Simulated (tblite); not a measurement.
# Run report: C$_{2}$H$_{5}$F$_{2}$Si$_{2}$, geometry relaxation (part 1 of 3)

- system: C$_{2}$H$_{5}$F$_{2}$Si$_{2}$, multiplicity 2, SMILES F[SiH](F)C=C[SiH2]
- method: GFN1-xTB, R-SCC (tblite 0.8.0)

The atoms were displaced at random from an optimised geometry.

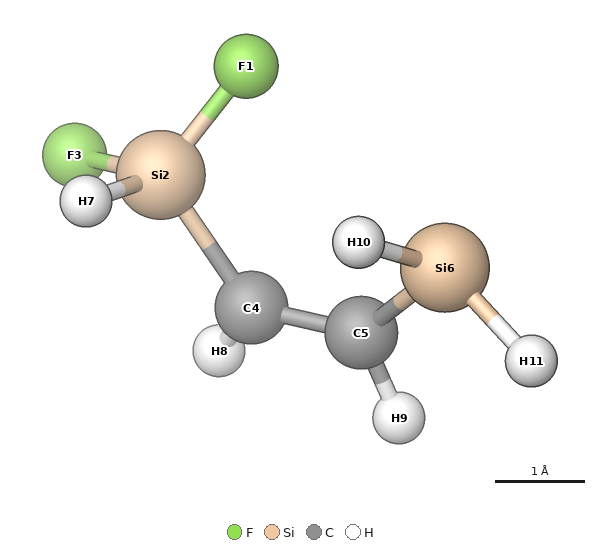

**Figure 1.** The input geometry (ball-and-stick view, seen at a tilt; atoms are numbered from 1 in the order of the input). Bond lengths as drawn: C–C 1.36 Å, C–H 1.05 to 1.12 Å, C–Si 1.82 to 1.85 Å, F–Si 1.57 to 1.64 Å and H–Si 1.49 to 1.52 Å.

Input (calc.py):
```python
import json
import numpy as np
from ase.io import read
from tblite.ase import TBLite
from ase.units import kcal, mol as mol_
from ase.units import Debye
from ase.optimize import FIRE2

atoms = read("geom.sdf")
start = atoms.get_positions()

atoms.calc = TBLite(method="GFN1-xTB", charge=0, multiplicity=2, verbosity=0)
opt = FIRE2(atoms, trajectory="opt.traj", logfile="-")
done = opt.run(fmax=0.05, steps=300)
print("converged:", done, "after", opt.nsteps, "steps")
print(f"Potential energy: {atoms.get_potential_energy() / (kcal / mol_):.6f} kcal/mol")
print(f"Dipole: {np.linalg.norm(atoms.get_dipole_moment()) / Debye:.4f} D")
for a, q in zip(atoms, atoms.get_charges()):
    print(f"{a.symbol}{a.index + 1} {q:+.4f}")
print("Final positions (angstrom):")
for a in atoms:
    print(f"{a.symbol:<2} {a.x:12.6f} {a.y:12.6f} {a.z:12.6f}")
print(f"largest displacement {np.linalg.norm(atoms.positions - start, axis=1).max():.4f} angstrom")
json.dump(dict(energy=atoms.get_potential_energy(), forces=atoms.get_forces().tolist(), dipole=atoms.get_dipole_moment().tolist(), charges=atoms.get_charges().tolist(),
               symbols=atoms.get_chemical_symbols(), start=start.tolist(), final=atoms.positions.tolist(), success=bool(done)), open("results.json", "w"))
```

File geom.sdf:
```

     RDKit          3D

 11 10  0  0  0  0  0  0  0  0999 V2000
   -1.5872    1.0242   -1.2408 F   0  0  0  0  0  0  0  0  0  0  0  0
   -0.3052    1.6336   -0.5745 Si  0  0  0  0  0  4  0  0  0  0  0  0
   -0.6588    3.0937    0.0929 F   0  0  0  0  0  0  0  0  0  0  0  0
    0.2057    0.5273    0.8141 C   0  0  0  0  0  3  0  0  0  0  0  0
    0.0928   -0.8251    0.8757 C   0  0  0  0  0  3  0  0  0  0  0  0
   -0.2323   -2.0568   -0.4292 Si  0  0  0  0  0  3  0  0  0  0  0  0
    0.8682    1.7767   -1.4987 H   0  0  0  0  0  0  0  0  0  0  0  0
    0.3334    1.0932    1.6875 H   0  0  0  0  0  0  0  0  0  0  0  0
    0.4476   -1.2619    1.8436 H   0  0  0  0  0  0  0  0  0  0  0  0
    0.5014   -1.6071   -1.6400 H   0  0  0  0  0  0  0  0  0  0  0  0
    0.3630   -3.3747    0.0326 H   0  0  0  0  0  0  0  0  0  0  0  0
  2  1  1  0
  3  2  1  0
  4  2  1  0
  5  4  1  0
  6  5  1  0
  7  2  1  0
  8  4  1  0
  9  5  1  0
 10  6  1  0
 11  6  1  0
M  RAD  3   4   2   5   2   6   2
M  END
$$$$
```

Machine: 1 thread of Intel Xeon (Granite Rapids), 192 GiB of memory available, shared host.

Launched with:
```bash
python calc.py
```

Log:
```
Step     Time          Energy          fmax
FIRE2:    0 17:45:27     -570.034790        1.891196
FIRE2:    1 17:45:27     -570.170151        1.052758
FIRE2:    2 17:45:27     -570.258661        1.102956
FIRE2:    3 17:45:27     -570.301966        1.239963
FIRE2:    4 17:45:27     -570.353347        1.020405
FIRE2:    5 17:45:27     -570.386898        0.790816
FIRE2:    6 17:45:27     -570.414218        0.641958
FIRE2:    7 17:45:27     -570.429243        0.580590
FIRE2:    8 17:45:27     -570.431217        0.430310
FIRE2:    9 17:45:27     -570.434334        0.326504
FIRE2:   10 17:45:27     -570.438048        0.249703
FIRE2:   11 17:45:27     -570.441735        0.220507
FIRE2:   12 17:45:27     -570.445137        0.186584
FIRE2:   13 17:45:27     -570.448319        0.152607
FIRE2:   14 17:45:27     -570.451375        0.153566
FIRE2:   15 17:45:27     -570.454259        0.141457
FIRE2:   16 17:45:27     -570.456869        0.122555
FIRE2:   17 17:45:27     -570.459194        0.107678
FIRE2:   18 17:45:27     -570.461354        0.095981
FIRE2:   19 17:45:27     -570.463468        0.087124
FIRE2:   20 17:45:27     -570.465523        0.083836
FIRE2:   21 17:45:27     -570.467432        0.081908
FIRE2:   22 17:45:27     -570.469172        0.079955
FIRE2:   23 17:45:27     -570.470766        0.078515
FIRE2:   24 17:45:27     -570.472242        0.077103
FIRE2:   25 17:45:27     -570.473650        0.075408
FIRE2:   26 17:45:27     -570.475016        0.073689
FIRE2:   27 17:45:27     -570.476345        0.071625
FIRE2:   28 17:45:27     -570.477624        0.069053
FIRE2:   29 17:45:27     -570.478971        0.066373
FIRE2:   30 17:45:27     -570.480389        0.063947
FIRE2:   31 17:45:27     -570.481870        0.060987
FIRE2:   32 17:45:27     -570.483405        0.057611
FIRE2:   33 17:45:27     -570.484976        0.053497
FIRE2:   34 17:45:27     -570.486464        0.106963
FIRE2:   35 17:45:27     -570.487793        0.162742
FIRE2:   36 17:45:27     -570.489374        0.070856
FIRE2:   37 17:45:27     -570.490728        0.086840
FIRE2:   38 17:45:27     -570.491953        0.137411
FIRE2:   39 17:45:27     -570.493203        0.179886
FIRE2:   40 17:45:27     -570.494474        0.167989
FIRE2:   41 17:45:27     -570.494524        0.044203
converged: True after 41 steps
Potential energy: -13155.916372 kcal/mol
Dipole: 2.5321 D
F1 -0.2384
Si2 +0.4892
F3 -0.2306
C4 -0.0861
C5 -0.1174
Si6 +0.2328
H7 -0.0340
H8 +0.0343
H9 +0.0435
H10 -0.0397
H11 -0.0537
Final positions (angstrom):
F     -1.455459     0.951491    -1.317090
Si    -0.224142     1.621098    -0.560432
F     -0.655942     3.060888    -0.057977
C      0.160127     0.565170     0.924665
C      0.227812    -0.826236     0.940788
Si    -0.138033    -2.009241    -0.388812
H      0.763944     1.841283    -1.580351
H      0.325811     1.044165     1.891886
H      0.368055    -1.268037     1.937637
H      0.272902    -1.616645    -1.730154
H      0.383524    -3.340837    -0.096960
largest displacement 0.2458 angstrom
```

Trajectory as extended XYZ (Å, eV, eV/Å), 42 frames, from step=0 to step=41:
```
11
Properties=species:S:1:pos:R:3:forces:R:3 step=0 energy=-570.03479
F    -1.5872    1.0242   -1.2408   -0.2780   0.0300  -0.4373
Si   -0.3052    1.6336   -0.5745    1.0279   1.3411   0.0152
F    -0.6588    3.0937    0.0929    0.3034  -1.2822  -0.7975
C     0.2057    0.5273    0.8141   -1.1527   0.2059  -1.0127
C     0.0928   -0.8251    0.8757    1.1899  -0.7430   0.9796
Si   -0.2323   -2.0568   -0.4292    0.3392  -0.6900  -0.3471
H     0.8682    1.7767   -1.4987   -1.0548   0.2143   0.2417
H     0.3334    1.0932    1.6875    0.7350   0.3745   1.7018
H     0.4476   -1.2619    1.8436   -0.6052   0.1065  -0.2359
H     0.5014   -1.6071   -1.6400   -0.2430  -0.2059   0.1813
H     0.3630   -3.3747    0.0326   -0.2617   0.6490  -0.2890
11
Properties=species:S:1:pos:R:3:forces:R:3 step=1 energy=-570.17015
F    -1.5900    1.0245   -1.2452    0.0982   0.2109  -0.2556
Si   -0.2949    1.6470   -0.5744    0.4821   0.7041  -0.2710
F    -0.6558    3.0809    0.0849    0.2174  -0.8335  -0.6052
C     0.1942    0.5294    0.8040   -0.8539   0.1223   0.0321
C     0.1047   -0.8325    0.8855    0.8823  -0.2708   0.2366
Si   -0.2289   -2.0637   -0.4327    0.2875  -0.4073  -0.1470
H     0.8577    1.7788   -1.4963   -0.8570   0.2454   0.1093
H     0.3407    1.0970    1.7045    0.5494  -0.0609   0.8561
H     0.4415   -1.2608    1.8412   -0.4090  -0.0100   0.1818
H     0.4990   -1.6092   -1.6382   -0.2022  -0.1869   0.1204
H     0.3604   -3.3682    0.0297   -0.1948   0.4868  -0.2574
11
Properties=species:S:1:pos:R:3:forces:R:3 step=2 energy=-570.25866
F    -1.5907    1.0277   -1.2520    0.4602   0.3849  -0.0924
Si   -0.2805    1.6669   -0.5780   -0.1334  -0.4273  -0.4673
F    -0.6504    3.0596    0.0705    0.0215   0.0457  -0.2255
C     0.1736    0.5326    0.7968   -0.4093  -0.0780   1.0212
C     0.1260   -0.8419    0.8962    0.4144   0.3360  -0.7103
Si   -0.2223   -2.0746   -0.4373    0.1693   0.0492   0.1189
H     0.8378    1.7839   -1.4929   -0.4620   0.2845  -0.1694
H     0.3539    1.0989    1.7292    0.2791  -0.4503  -0.0137
H     0.4313   -1.2602    1.8420   -0.1464  -0.1731   0.7154
H     0.4943   -1.6133   -1.6351   -0.1292  -0.1534   0.0072
H     0.3557   -3.3565    0.0239   -0.0641   0.1819  -0.1841
11
Properties=species:S:1:pos:R:3:forces:R:3 step=3 energy=-570.30197
F    -1.5838    1.0362   -1.2587    0.4309   0.3495  -0.1248
Si   -0.2718    1.6749   -0.5883   -0.4026  -1.1673  -0.1132
F    -0.6461    3.0444    0.0560   -0.1270   0.6702   0.0471
C     0.1516    0.5338    0.8079   -0.0823   0.0380   0.9860
C     0.1486   -0.8435    0.8927    0.1834   0.2980  -0.5847
Si   -0.2147   -2.0819   -0.4389    0.0097   0.4068   0.2207
H     0.8154    1.7922   -1.4932   -0.0149   0.2926  -0.4878
H     0.3683    1.0931    1.7476    0.0814  -0.5273  -0.2639
H     0.4213   -1.2625    1.8541   -0.1001  -0.1091   0.5226
H     0.4888   -1.6189   -1.6327   -0.0557  -0.1215  -0.1157
H     0.3512   -3.3449    0.0167    0.0772  -0.1299  -0.0864
11
Properties=species:S:1:pos:R:3:forces:R:3 step=4 energy=-570.35335
F    -1.5722    1.0479   -1.2655    0.0487   0.1200  -0.3119
Si   -0.2713    1.6635   -0.5977   -0.2893  -0.8160   0.5400
F    -0.6448    3.0430    0.0459   -0.0736   0.5000  -0.0269
C     0.1338    0.5353    0.8310    0.0622   0.1422   0.3424
C     0.1683   -0.8403    0.8814    0.1167  -0.0191   0.1959
Si   -0.2088   -2.0814   -0.4368   -0.0808   0.5148   0.1910
H     0.7984    1.8029   -1.5006    0.2123   0.2567  -0.6147
H     0.3803    1.0809    1.7574    0.0124  -0.3696  -0.0227
H     0.4122   -1.2658    1.8710   -0.1395   0.0615  -0.0657
H     0.4838   -1.6249   -1.6327   -0.0155  -0.0982  -0.2026
H     0.3489   -3.3380    0.0099    0.1464  -0.2923  -0.0248
11
Properties=species:S:1:pos:R:3:forces:R:3 step=5 energy=-570.38690
F    -1.5627    1.0587   -1.2760   -0.3710  -0.1322  -0.4838
Si   -0.2759    1.6409   -0.5954    0.1591   0.1040   0.7676
F    -0.6450    3.0506    0.0378    0.0528  -0.0129  -0.2170
C     0.1216    0.5388    0.8542    0.1011  -0.1150  -0.2612
C     0.1851   -0.8381    0.8762    0.0129  -0.0663   0.6709
Si   -0.2058   -2.0721   -0.4319   -0.0328   0.3514   0.1348
H     0.7893    1.8153   -1.5168    0.0548   0.1579  -0.3966
H     0.3896    1.0654    1.7643    0.0416  -0.0942   0.4000
H     0.4030   -1.2673    1.8825   -0.0999   0.1193  -0.3539
H     0.4797   -1.6311   -1.6361   -0.0206  -0.0804  -0.2228
H     0.3497   -3.3380    0.0044    0.1021  -0.2316  -0.0379
11
Properties=species:S:1:pos:R:3:forces:R:3 step=6 energy=-570.41422
F    -1.5619    1.0646   -1.2922   -0.2466  -0.1294  -0.3479
Si   -0.2766    1.6257   -0.5805    0.2364   0.5493   0.2334
F    -0.6443    3.0561    0.0280    0.0917  -0.2227  -0.2338
C     0.1141    0.5395    0.8670    0.2117  -0.2559  -0.2130
C     0.1979   -0.8377    0.8840   -0.1522  -0.0139   0.4786
Si   -0.2041   -2.0590   -0.4259    0.0808   0.1022   0.0948
H     0.7835    1.8273   -1.5358   -0.2054   0.0409  -0.0702
H     0.3972    1.0521    1.7764    0.0103   0.0224   0.4710
H     0.3944   -1.2663    1.8851    0.0125   0.0367  -0.1498
H     0.4763   -1.6372   -1.6425   -0.0504  -0.0644  -0.1780
H     0.3521   -3.3419   -0.0004    0.0111  -0.0653  -0.0851
11
Properties=species:S:1:pos:R:3:forces:R:3 step=7 energy=-570.42924
F    -1.5660    1.0665   -1.3109    0.2074   0.0309  -0.0187
Si   -0.2727    1.6246   -0.5649   -0.0360   0.3267  -0.4786
F    -0.6421    3.0560    0.0163    0.0368  -0.0535  -0.0937
C     0.1125    0.5352    0.8727    0.3483   0.0146   0.2052
C     0.2046   -0.8376    0.8988   -0.2784  -0.0632  -0.0620
Si   -0.2013   -2.0473   -0.4197    0.1615  -0.0891   0.0411
H     0.7752    1.8371   -1.5514   -0.3254  -0.0318   0.1316
H     0.4031    1.0425    1.7943   -0.1022  -0.0391   0.1912
H     0.3882   -1.2649    1.8842    0.1255  -0.1176   0.2965
H     0.4729   -1.6429   -1.6507   -0.0827  -0.0507  -0.0956
H     0.3541   -3.3461   -0.0055   -0.0546   0.0728  -0.1169
11
Properties=species:S:1:pos:R:3:forces:R:3 step=8 energy=-570.43122
F    -1.5647    1.0660   -1.3065    0.0988  -0.0058  -0.0994
Si   -0.2737    1.6258   -0.5696    0.0251   0.3346  -0.2694
F    -0.6425    3.0558    0.0189    0.0449  -0.0746  -0.1207
C     0.1137    0.5361    0.8716    0.3018  -0.0321   0.0817
C     0.2023   -0.8378    0.8952   -0.2351  -0.0542   0.0893
Si   -0.2017   -2.0504   -0.4211    0.1360  -0.0376   0.0498
H     0.7765    1.8346   -1.5473   -0.2801  -0.0089   0.0651
H     0.4014    1.0449    1.7905   -0.0731  -0.0272   0.2550
H     0.3900   -1.2654    1.8848    0.0916  -0.0735   0.1696
H     0.4736   -1.6416   -1.6489   -0.0748  -0.0540  -0.1140
H     0.3535   -3.3449   -0.0045   -0.0352   0.0333  -0.1070
11
Properties=species:S:1:pos:R:3:forces:R:3 step=9 energy=-570.43433
F    -1.5642    1.0660   -1.3070    0.0960  -0.0051  -0.0999
Si   -0.2735    1.6276   -0.5710    0.0211   0.2512  -0.2076
F    -0.6422    3.0553    0.0183    0.0340  -0.0340  -0.1063
C     0.1153    0.5359    0.8720    0.2783   0.0018   0.0471
C     0.2011   -0.8380    0.8957   -0.2126  -0.0547   0.1097
Si   -0.2010   -2.0506   -0.4208    0.1258  -0.0290   0.0398
H     0.7751    1.8346   -1.5469   -0.2482  -0.0003   0.0342
H     0.4011    1.0447    1.7918   -0.0707  -0.0316   0.2446
H     0.3905   -1.2658    1.8857    0.0807  -0.0675   0.1497
H     0.4732   -1.6419   -1.6495   -0.0753  -0.0537  -0.1091
H     0.3533   -3.3448   -0.0051   -0.0291   0.0230  -0.1022
11
Properties=species:S:1:pos:R:3:forces:R:3 step=10 energy=-570.43805
F    -1.5635    1.0659   -1.3078    0.0916  -0.0046  -0.1004
Si   -0.2733    1.6299   -0.5729    0.0146   0.1439  -0.1257
F    -0.6419    3.0549    0.0174    0.0197   0.0180  -0.0875
C     0.1175    0.5358    0.8725    0.2466   0.0383   0.0085
C     0.1994   -0.8385    0.8964   -0.1815  -0.0492   0.1315
Si   -0.1999   -2.0508   -0.4205    0.1120  -0.0159   0.0277
H     0.7730    1.8345   -1.5465   -0.2041   0.0113  -0.0081
H     0.4005    1.0445    1.7938   -0.0677  -0.0379   0.2269
H     0.3911   -1.2664    1.8870    0.0654  -0.0594   0.1249
H     0.4726   -1.6423   -1.6504   -0.0760  -0.0529  -0.1024
H     0.3531   -3.3445   -0.0059   -0.0207   0.0083  -0.0954
11
Properties=species:S:1:pos:R:3:forces:R:3 step=11 energy=-570.44173
F    -1.5624    1.0659   -1.3088    0.0853  -0.0050  -0.1004
Si   -0.2731    1.6324   -0.5749    0.0060   0.0354  -0.0365
F    -0.6416    3.0547    0.0163    0.0051   0.0693  -0.0685
C     0.1205    0.5359    0.8730    0.2104   0.0631  -0.0196
C     0.1971   -0.8390    0.8977   -0.1447  -0.0328   0.1451
Si   -0.1986   -2.0511   -0.4201    0.0961   0.0017   0.0171
H     0.7705    1.8346   -1.5462   -0.1532   0.0242  -0.0559
H     0.3997    1.0441    1.7963   -0.0644  -0.0455   0.2002
H     0.3920   -1.2671    1.8885    0.0468  -0.0501   0.1005
H     0.4718   -1.6428   -1.6516   -0.0766  -0.0513  -0.0945
H     0.3528   -3.3443   -0.0070   -0.0109  -0.0090  -0.0874
```

The tblite run behind this (11 atoms in its input) needed 0.64 s (wall time) on one thread of Intel Xeon 6975P-C (Granite Rapids). The machine was shared with other jobs.
